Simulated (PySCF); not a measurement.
# C2H10OSi2: NMR shifts, electronic excitations and K edges in gas and solvents, part 2 of 2

PySCF 2.14.0. Atoms count from 0. Earlier steps stand in the parts before.

**5. Ultraviolet spectrum: CAM-B3LYP/def2-SVPD**

What the job is given:

```
{"job": {"kind": "uv", "xc": "CAM-B3LYP", "basis": "def2-SVPD", "dynamic": true, "nstates": 6, "ntriplets": 0}, "charge": 0, "multiplicity": 1}
C     -2.659235    -0.542969    -0.197375
C     -1.432313     0.365647    -0.198757
Si     0.186403    -0.561190    -0.354498
O      1.435955     0.533884    -0.417512
Si     3.059372     0.781121    -0.219130
H     -2.623280    -1.277425     0.623514
H     -3.590783     0.031492    -0.077403
H     -2.745440    -1.110625    -1.137688
H     -1.387209     0.967410     0.725483
H     -1.482176     1.092138    -1.028298
H      0.191677    -1.394995    -1.598076
H      0.385223    -1.472521     0.818371
H      3.616526    -0.180226     0.782455
H      3.773060     0.593420    -1.517617
H      3.278937     2.174858     0.262966
```

With the program's defaults for keys left out, this is: TDDFT CAM-B3LYP/def2-SVPD, vertical, gas phase, core orbitals frozen in the response.

Output:

```text
coarse grid: 12712 points
cycle   1  E = -735.9503534454  dE =  1.237e-01  |g| = 7.299e-01  |ddm| = 4.713e+00
cycle   2  E = -735.8514365623  dE =  9.892e-02  |g| = 1.040e+00  |ddm| = 1.718e+00
cycle   3  E = -736.0542825965  dE = -2.028e-01  |g| = 6.851e-02  |ddm| = 9.289e-01
cycle   4  E = -736.0551618352  dE = -8.792e-04  |g| = 3.446e-02  |ddm| = 1.458e-01
cycle   5  E = -736.0554681674  dE = -3.063e-04  |g| = 4.236e-03  |ddm| = 4.732e-02
cycle   6  E = -736.0554733745  dE = -5.207e-06  |g| = 5.941e-04  |ddm| = 1.109e-02
final grid: 111200 points
cycle   7  E = -736.1633588372  dE = -1.598e-05  |g| = 2.426e-03  |ddm| = 4.570e-02
cycle   8  E = -736.1633588965  dE = -5.938e-08  |g| = 2.467e-03  |ddm| = 6.989e-03
cycle   9  E = -736.1633603531  dE = -1.457e-06  |g| = 2.844e-04  |ddm| = 2.638e-03
cycle  10  E = -736.1633603648  dE = -1.166e-08  |g| = 1.619e-04  |ddm| = 4.741e-04
cycle  11  E = -736.1633603699  dE = -5.134e-09  |g| = 1.528e-05  |ddm| = 1.874e-04
cycle  12  E = -736.1633603700  dE = -7.230e-11  |g| = 4.014e-06  |ddm| = 3.928e-05
converged SCF energy = -736.1633603700

Static polarisability (au): isotropic 81.688, principal 73.198 76.339 95.528

Singlet excitations
state   eV       nm        f      main configurations
  1   7.2517    171.0   0.00117   H->L 0.59, H-1->L 0.30
  2   7.4004    167.5   0.00057   H-1->L 0.60, H->L 0.25
  3   7.8886    157.2   0.01456   H->L+1 0.68, H-2->L 0.13, H->L+2 0.08
  4   8.0503    154.0   0.00476   H-2->L 0.54, H->L+1 0.12
  5   8.2171    150.9   0.00077   H-3->L 0.41, H-1->L+2 0.16, H-1->L+1 0.13
  6   8.3199    149.0   0.04523   H-1->L+1 0.40, H-1->L+3 0.21, H-3->L 0.12
```

It took 44 s on 1 thread, shared host.

The orbitals next to the gap, with their largest atomic shares:

```tsv
orbital	eV	atoms
HOMO−3	-10.86	Si4 17 %, Si2 15 %, H13 13 %
HOMO−2	-10.58	Si4 25 %, H14 19 %, O3 18 %
HOMO−1	-9.91	O3 32 %, Si2 17 %, H11 14 %
HOMO	-9.63	C1 25 %, O3 19 %, Si2 18 %
LUMO	0.87	Si4 26 %, Si2 18 %, O3 11 %
LUMO+1	1.26	Si2 20 %, C0 18 %, C1 11 %
LUMO+2	1.45	Si4 48 %, H14 11 %, H12 11 %
```

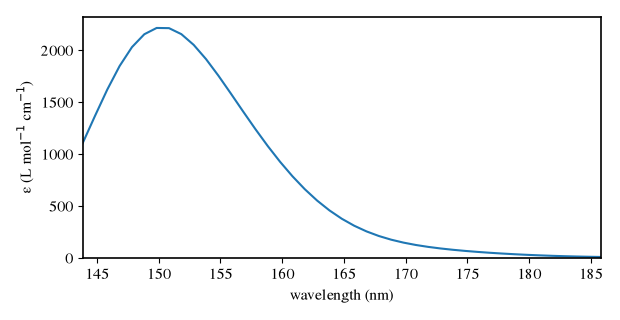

Absorption spectrum: each of the 6 states is a Gaussian band of 0.4 eV half-width at 1/e. Beyond the last state computed it falls off for lack of states.

Ground-state properties from the same run:

```tsv
property	computed
dipole moment (D)	0.68
polarisability (Å³)	12.10
HOMO–LUMO gap (eV)	10.49
−ε(HOMO) (eV)	9.63
C6 with itself (au)	2553
```

**6. Ultraviolet spectrum: CAM-B3LYP/def2-SVPD in acetone**

The job, as its differences from that of step 5:

```diff
@@ -1,2 +1,2 @@
-{"job": {"kind": "uv", "xc": "CAM-B3LYP", "basis": "def2-SVPD", "dynamic": true, "nstates": 6, "ntriplets": 0}, "charge": 0, "multiplicity": 1}
+{"job": {"kind": "uv", "xc": "CAM-B3LYP", "basis": "def2-SVPD", "solvent": "acetone", "nstates": 6, "ntriplets": 0}, "charge": 0, "multiplicity": 1}
 C     -2.659235    -0.542969    -0.197375
```

Method: TDDFT CAM-B3LYP/def2-SVPD, vertical, IEF-PCM acetone (non-equilibrium linear response), core orbitals frozen in the response.

Output:

```text
coarse grid: 12712 points
cycle   1  E = -735.9536176738  dE =  1.210e-01  |g| = 7.252e-01  |ddm| = 4.719e+00
cycle   2  E = -735.8642108928  dE =  8.941e-02  |g| = 1.015e+00  |ddm| = 1.734e+00
cycle   3  E = -736.0559415304  dE = -1.917e-01  |g| = 6.576e-02  |ddm| = 9.117e-01
cycle   4  E = -736.0567570380  dE = -8.155e-04  |g| = 3.270e-02  |ddm| = 1.409e-01
cycle   5  E = -736.0570320107  dE = -2.750e-04  |g| = 3.950e-03  |ddm| = 4.727e-02
cycle   6  E = -736.0570364130  dE = -4.402e-06  |g| = 5.149e-04  |ddm| = 1.155e-02
final grid: 111200 points
cycle   7  E = -736.1649161819  dE = -1.598e-05  |g| = 2.427e-03  |ddm| = 4.552e-02
cycle   8  E = -736.1649162502  dE = -6.832e-08  |g| = 2.479e-03  |ddm| = 7.046e-03
cycle   9  E = -736.1649176863  dE = -1.436e-06  |g| = 3.016e-04  |ddm| = 2.686e-03
cycle  10  E = -736.1649176999  dE = -1.365e-08  |g| = 1.532e-04  |ddm| = 4.709e-04
cycle  11  E = -736.1649177047  dE = -4.763e-09  |g| = 1.218e-05  |ddm| = 2.022e-04
cycle  12  E = -736.1649177047  dE = -5.070e-11  |g| = 4.286e-06  |ddm| = 3.559e-05
converged SCF energy = -736.1649177047

Static polarisability (au): isotropic 105.649, principal 100.539 103.299 113.108

Singlet excitations
state   eV       nm        f      main configurations
  1   7.2483    171.1   0.00150   H->L 0.63, H-1->L 0.23
  2   7.3958    167.6   0.00133   H-1->L 0.66, H->L 0.18
  3   7.9028    156.9   0.01622   H->L+1 0.47, H->L+2 0.26, H-2->L 0.18
  4   8.0227    154.5   0.00802   H-2->L 0.51, H->L+1 0.15
  5   8.2361    150.5   0.00277   H-3->L 0.47, H-1->L+2 0.16, H-4->L 0.10
  6   8.3507    148.5   0.07300   H-1->L+1 0.42, H-1->L+3 0.17, H-1->L+2 0.12
```

Run time: 47 s. Hardware: 1 thread, shared host.

This run: HOMO -9.51 eV, LUMO 0.93 eV; lowest singlet 7.25 eV.

**7. Ultraviolet spectrum: CAM-B3LYP/def2-SVPD in chloroform**

The job, as its differences from that of step 6:

```diff
@@ -1,2 +1,2 @@
-{"job": {"kind": "uv", "xc": "CAM-B3LYP", "basis": "def2-SVPD", "solvent": "acetone", "nstates": 6, "ntriplets": 0}, "charge": 0, "multiplicity": 1}
+{"job": {"kind": "uv", "xc": "CAM-B3LYP", "basis": "def2-SVPD", "solvent": "chloroform", "nstates": 6, "ntriplets": 0}, "charge": 0, "multiplicity": 1}
 C     -2.659235    -0.542969    -0.197375
```

Method: TDDFT CAM-B3LYP/def2-SVPD, vertical, IEF-PCM chloroform (non-equilibrium linear response), core orbitals frozen in the response.

Output:

```text
coarse grid: 12712 points
cycle   1  E = -735.9528036427  dE =  1.217e-01  |g| = 7.263e-01  |ddm| = 4.717e+00
cycle   2  E = -735.8611920732  dE =  9.161e-02  |g| = 1.021e+00  |ddm| = 1.729e+00
cycle   3  E = -736.0555217100  dE = -1.943e-01  |g| = 6.639e-02  |ddm| = 9.151e-01
cycle   4  E = -736.0563500385  dE = -8.283e-04  |g| = 3.313e-02  |ddm| = 1.417e-01
cycle   5  E = -736.0566322997  dE = -2.823e-04  |g| = 4.007e-03  |ddm| = 4.708e-02
cycle   6  E = -736.0566368435  dE = -4.544e-06  |g| = 5.290e-04  |ddm| = 1.132e-02
final grid: 111200 points
cycle   7  E = -736.1645180871  dE = -1.598e-05  |g| = 2.425e-03  |ddm| = 4.559e-02
cycle   8  E = -736.1645181513  dE = -6.425e-08  |g| = 2.475e-03  |ddm| = 7.034e-03
cycle   9  E = -736.1645195915  dE = -1.440e-06  |g| = 2.978e-04  |ddm| = 2.670e-03
cycle  10  E = -736.1645196047  dE = -1.315e-08  |g| = 1.551e-04  |ddm| = 4.701e-04
cycle  11  E = -736.1645196095  dE = -4.830e-09  |g| = 1.270e-05  |ddm| = 1.975e-04
cycle  12  E = -736.1645196096  dE = -5.457e-11  |g| = 4.202e-06  |ddm| = 3.567e-05
converged SCF energy = -736.1645196096

Static polarisability (au): isotropic 98.598, principal 91.798 95.037 108.959

Singlet excitations
state   eV       nm        f      main configurations
  1   7.2435    171.2   0.00159   H->L 0.62, H-1->L 0.25
  2   7.3884    167.8   0.00124   H-1->L 0.64, H->L 0.20
  3   7.8894    157.2   0.01768   H->L+1 0.52, H->L+2 0.21, H-2->L 0.17
  4   8.0216    154.6   0.00831   H-2->L 0.51, H->L+1 0.15
  5   8.2219    150.8   0.00218   H-3->L 0.46, H-1->L+2 0.17, H-4->L 0.09
  6   8.3262    148.9   0.08077   H-1->L+1 0.46, H-1->L+3 0.17, H-1->L+4 0.09
```

Wall time 47 s (1 thread, shared host).

Key values: HOMO -9.52 eV, LUMO 0.92 eV; lowest singlet 7.24 eV.

**8. Core excitations: BHandHLYP/def2-SVPD+aug-pcX-1+pcseg-1**

The job, as its differences from that of step 7:

```diff
@@ -1,2 +1,2 @@
-{"job": {"kind": "uv", "xc": "CAM-B3LYP", "basis": "def2-SVPD", "solvent": "chloroform", "nstates": 6, "ntriplets": 0}, "charge": 0, "multiplicity": 1}
+{"job": {"kind": "xas", "xc": "BHandHLYP", "basis": {"default": "aug-pcX-1", "H": "pcseg-1", "Si": "def2-SVPD"}}, "charge": 0, "multiplicity": 1}
 C     -2.659235    -0.542969    -0.197375
```

Method: core-valence-separated TDA BHandHLYP/aug-pcX-1 H:pcseg-1 Si:def2-SVPD, K edges, non-relativistic, gas phase.

Output:

```text
coarse grid: 12712 points
cycle   1  E = -736.0617065542  dE =  9.758e-02  |g| = 6.986e-01  |ddm| = 3.921e+00
cycle   2  E = -736.0139589863  dE =  4.775e-02  |g| = 8.863e-01  |ddm| = 1.367e+00
cycle   3  E = -736.1523325660  dE = -1.384e-01  |g| = 6.244e-02  |ddm| = 7.562e-01
cycle   4  E = -736.1529800788  dE = -6.475e-04  |g| = 3.146e-02  |ddm| = 9.840e-02
cycle   5  E = -736.1532253398  dE = -2.453e-04  |g| = 3.142e-03  |ddm| = 3.232e-02
cycle   6  E = -736.1532280774  dE = -2.738e-06  |g| = 5.443e-04  |ddm| = 6.232e-03
final grid: 111200 points
cycle   7  E = -736.2230159465  dE = -4.123e-05  |g| = 2.410e-03  |ddm| = 2.287e-02
cycle   8  E = -736.2230161854  dE = -2.389e-07  |g| = 1.898e-03  |ddm| = 4.208e-03
cycle   9  E = -736.2230170642  dE = -8.789e-07  |g| = 2.449e-04  |ddm| = 1.965e-03
cycle  10  E = -736.2230170759  dE = -1.168e-08  |g| = 1.200e-04  |ddm| = 3.281e-04
cycle  11  E = -736.2230170784  dE = -2.530e-09  |g| = 1.632e-05  |ddm| = 1.074e-04
cycle  12  E = -736.2230170785  dE = -6.366e-11  |g| = 4.130e-06  |ddm| = 2.579e-05
converged SCF energy = -736.2230170785

C K edge
   eV          f      from atoms
  285.319   0.01125   C1
  285.418   0.00410   C0
  285.701   0.00189   C1
  285.898   0.03057   C1
  286.237   0.02735   C0
  286.309   0.03096   C0
  286.544   0.00938   C0
  286.562   0.02488   C1
  286.671   0.00308   C1
  286.887   0.00225   C0
  287.134   0.00621   C1
  287.458   0.00137   C1

O K edge
   eV          f      from atoms
  532.200   0.00399   O3
  533.490   0.01511   O3
  533.741   0.02352   O3
  534.093   0.01683   O3
  534.235   0.00078   O3
  534.784   0.00360   O3
  534.828   0.00123   O3
  535.166   0.00266   O3
```

Run time: 23 s. Hardware: 1 thread, shared host.

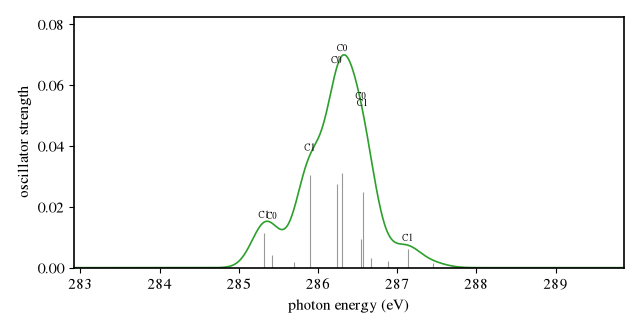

The C K edge. Lines are broadened to a width of 0.40 eV (Gaussian).

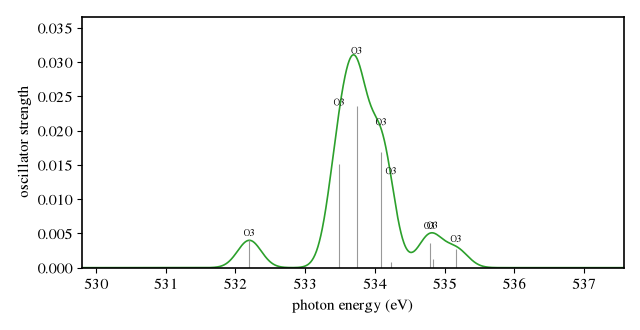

The O K edge. Lines are broadened to a width of 0.40 eV (Gaussian).

**9. Comparing the runs: NMR shifts**

Shifts (ppm) of some atoms, chosen among heavy atoms and hydrogens apart, means over like atoms, with basis size and wall time:

```tsv
run	C1	C0	H12	H10	Si2	Si4	O3	functions	time
PBE0/pcSseg-1 in acetone	9.0	5.7	4.96	4.80	-8.9	-37.2	19.3	149	29 s
PBE0/pcSseg-1 in chloroform	8.8	5.6	4.97	4.82	-9.1	-37.4	17.5	149	22 s
```

The continuum's effect on the ground state:

```tsv
solvent	ε	polarisation energy (Eh)	μ (D)
chloroform	4.71	-0.0013	0.67
acetone	20.49	-0.0018	0.69
```

**10. Run by run: electronic excitations**

Excitations and ground-state properties, with basis size and wall time:

```tsv
run	lowest singlet (eV)	brightest (eV)	f	gap (eV)	α (Å³)	μ (D)	functions	time
CAM-B3LYP/def2-SVPD	7.25	8.32	0.045	10.49	12.10	0.68	191	44 s
CAM-B3LYP/def2-SVPD in acetone	7.25	8.35	0.073	10.43	15.66	0.78	191	47 s
CAM-B3LYP/def2-SVPD in chloroform	7.24	8.33	0.081	10.45	14.61	0.76	191	47 s
```

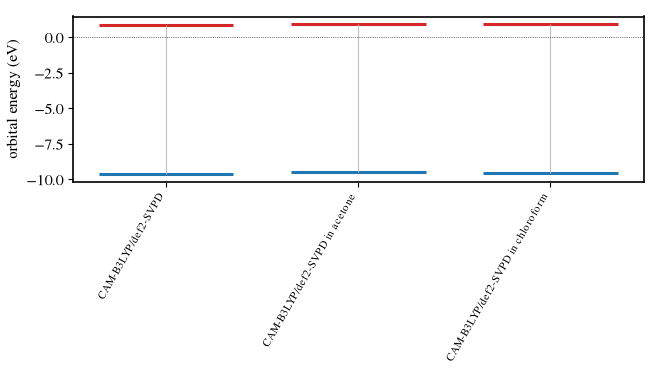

HOMO (blue) and LUMO (red) run by run.

The continuum's effect on the ground state:

```tsv
solvent	ε	polarisation energy (Eh)	μ (D)
chloroform	4.71	-0.0012	0.76
acetone	20.49	-0.0017	0.78
```

**11. Summary of results**

The summary covers parts 1 to 2.

| quantity | value |
| --- | --- |
| point group | C1 |
| rotational constants (main isotopes) | 13.29, 1.08, 1.04 GHz |
| ¹³C shifts against TMS (PBE0/pcSseg-1, acetone) | 9.0, 5.7 ppm |
| ¹H shifts against TMS (PBE0/pcSseg-1, acetone, means over atoms taken as alike) | 4.96, 4.80, 0.92, 0.91 ppm |
| ²⁹Si shifts against TMS (PBE0/pcSseg-1, acetone) | -8.9, -37.2 ppm |
| ¹⁷O shifts against H2O (PBE0/pcSseg-1, acetone) | 19.3 ppm |
| lowest singlet (CAM-B3LYP/def2-SVPD) | 7.25 eV (171 nm), f = 0.001 |
| brightest single state of those computed | state 6, 8.32 eV, f = 0.045 |
| C K edge | first line 285.32 eV, strongest 286.31 eV (f = 0.031) |
| O K edge | first line 532.20 eV, strongest 533.74 eV (f = 0.024) |
| range of the shift of O3 | 17.5 to 19.3 ppm |
| range of the lowest singlet | 7.24 to 7.25 eV |

The optimisation took 13 steps and gained 0.200 eV; among the close pairs (by a distance rule), Si2–O3 changed most, from 1.620 to 1.663 Å. At PBE0/pcSseg-1: The largest span, 125 ppm, is at Si4, where the paramagnetic term is -489 ppm. The lowest singlet, at 7.25 eV, is HOMO→LUMO 0.59, HOMO−1→LUMO 0.30 and is weak; of the 6 states computed, the strongest absorption comes from state 6 at 8.32 eV (the last computed, so partners may be missing). At the C edge the strongest single line lifts a 1s electron of C0 into several orbitals, led by LUMO+4 (weight 0.54), 1.0 eV above the first line. At the O edge the strongest single line lifts a 1s electron of O3 into several orbitals, led by LUMO+3 (weight 0.31), 1.5 eV above the first line. Absolute edge energies from this method are off by several eV; spacings are better. In ppm, O3 moves most: its shift spreads over 1.8 ppm, from 17.5 (PBE0/pcSseg-1 in chloroform) to 19.3 (PBE0/pcSseg-1 in acetone). Most of that comes from the computed reference, not from the atom's own shielding. The continuum holds electrostatics alone: no hydrogen bonds to the solvent, and the gas-phase geometry is kept.
